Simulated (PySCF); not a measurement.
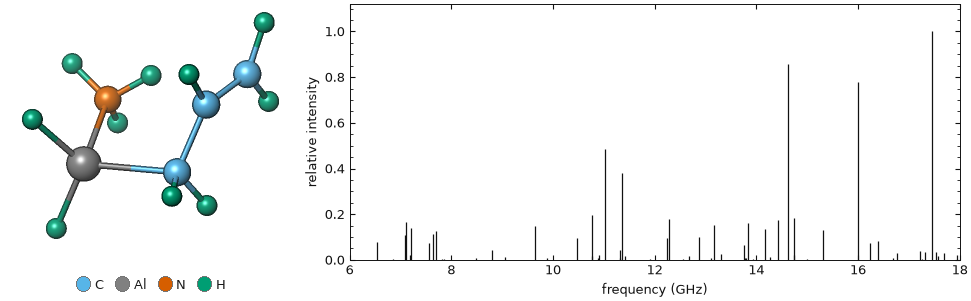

C₃H₁₀AlN, SMILES C=C[CH2][AlH2-][NH3+], singlet. Simulated rotational absorption lines between 6 and 18 GHz at 1.5 K: rigid rotor with the equilibrium constants and dipole of one optimised conformer (PBE0-D3(BJ)/def2-SVP, PySCF), commonest isotopes; no centrifugal distortion, hyperfine structure, internal rotation or nuclear-spin weights; lines within 1 MHz of each other are summed.

What are the rotational constants, and what kind of rotor is it?

Rotational constants A, B, C = 5.167, 2.646, 1.949 GHz; Ray's κ = −0.57, an asymmetric top on the prolate side.

Assign the strongest lines, as J(Ka,Kc).

```
  GHz   upper   lower  type  relative intensity
17.45  2(2,1)  1(1,0)     b                1.00
14.62  3(1,3)  2(0,2)     b                0.86
16.00  4(0,4)  3(1,3)     b                0.78
11.01  2(1,2)  1(0,1)     b                0.49
```

Note: coarse grid, loose stop and no frequency check, small forces are noise and the end may be a saddle.

Timing: the PBE0-D3(BJ)/def2-SVP geometry optimisation behind this (15 atoms in its input) took 2.4 min (wall time) on one thread of Arm Neoverse N1, with a peak memory of 0.54 GiB. The host was shared, so the time is rough.
